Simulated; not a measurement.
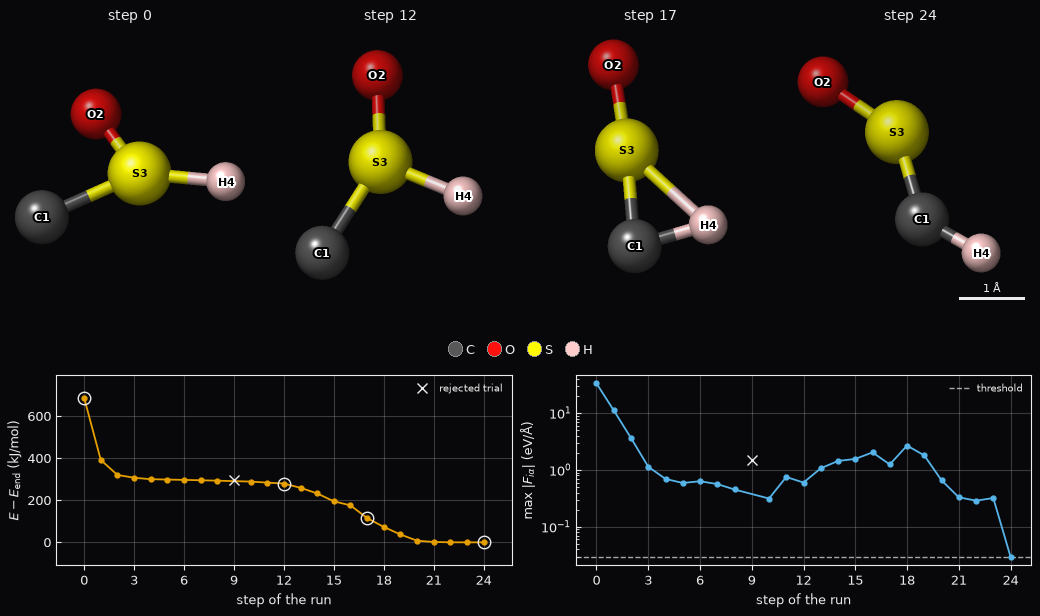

Frames of a relaxation of CHOS (charge +1), marked on the history of the run. Style: ball-and-stick. Shown at a tilt.

Theory: RKS PBE-D4/def2-SVP.

Input
```yaml
crystal:
  periodic: [false, false, false]
  atoms:
    - {symbol: C, position_ang: [-0.056063, -1.307436, 0.557723]}
    - {symbol: O, position_ang: [-1.044858, 0.117416, -0.178900]}
    - {symbol: S, position_ang: [0.193924, 0.200794, -0.062912]}
    - {symbol: H, position_ang: [1.081389, 1.182048, -0.377785]}
basis:
  gaussian: {orbitals: def2-SVP}
total_charge: 1
hamiltonian: {xc: pbe, dispersion: d4}
relax: {f_tol: 0.03, max_steps: 250}
```

Launched with:
```bash
dft run in.yaml --threads 2 --pin off --events-out ev --progress --plain --max-ram 4352MiB
```

> Describe the path.

Over 23 accepted moves (24 points after the start) the energy falls by 686.9 kJ/mol. Largest force component: 33 eV/Å at the start, 0.03 eV/Å at the end. The line search rejected the trial step at point 9 of the run, counted from 0. The largest move after the best rigid fit is that of C1, 1.57 Å. Largest moves by element: C 1.57 Å, H 1.24 Å, O 1.02 Å, S 0.80 Å. Near-neighbour distances that change, for instance: C1–H4 2.892 → 1.113 Å, S3–H4 1.360 → 2.496 Å, C1–O2 1.884 → 2.870 Å, O2–S3 1.247 → 1.476 Å. New bonds form, among them: C1–H4 (2.89 → 1.11 Å). Bonds break, among them: S3–H4 (1.36 → 2.50 Å). Among the angles between lasting bonds that change: C1–S3–O2 79.8° → 143.3°. The run took 26 s on 2 threads of Intel Xeon Platinum 8175M @ 2.50GHz, on a shared host. From step 0 to 12: C and O atoms move most (0.71 Å), energy −407.4 kJ/mol. From step 12 to 17: H4 moves most (0.71 Å), energy −164.2 kJ/mol. From step 17 to 24: H4 moves most (0.71 Å), energy −115.3 kJ/mol.

| step | E − E(0), kJ/mol | largest force component, eV/Å | note |
| --- | --- | --- | --- |
| 0 | 0.00 | 33.2122 |  |
| 1 | -295.33 | 11.1580 |  |
| 2 | -366.49 | 3.6404 |  |
| 3 | -379.84 | 1.1383 |  |
| 4 | -386.67 | 0.6951 |  |
| 5 | -388.38 | 0.5896 |  |
| 6 | -390.01 | 0.6318 |  |
| 7 | -391.75 | 0.5644 |  |
| 8 | -393.77 | 0.4527 |  |
| 9 | -392.51 | 1.4905 | rejected |
| 10 | -398.01 | 0.3141 |  |
| 11 | -402.90 | 0.7514 |  |
| 12 | -407.44 | 0.5998 |  |
| 13 | -427.75 | 1.0687 |  |
| 14 | -454.39 | 1.4381 |  |
| 15 | -491.89 | 1.5604 |  |
| 16 | -511.05 | 2.0335 |  |
| 17 | -571.64 | 1.2481 |  |
| 18 | -613.58 | 2.6791 |  |
| 19 | -649.55 | 1.8002 |  |
| 20 | -679.12 | 0.6571 |  |
| 21 | -685.08 | 0.3299 |  |
| 22 | -686.74 | 0.2878 |  |
| 23 | -686.85 | 0.3205 |  |
| 24 | -686.94 | 0.0297 |  |
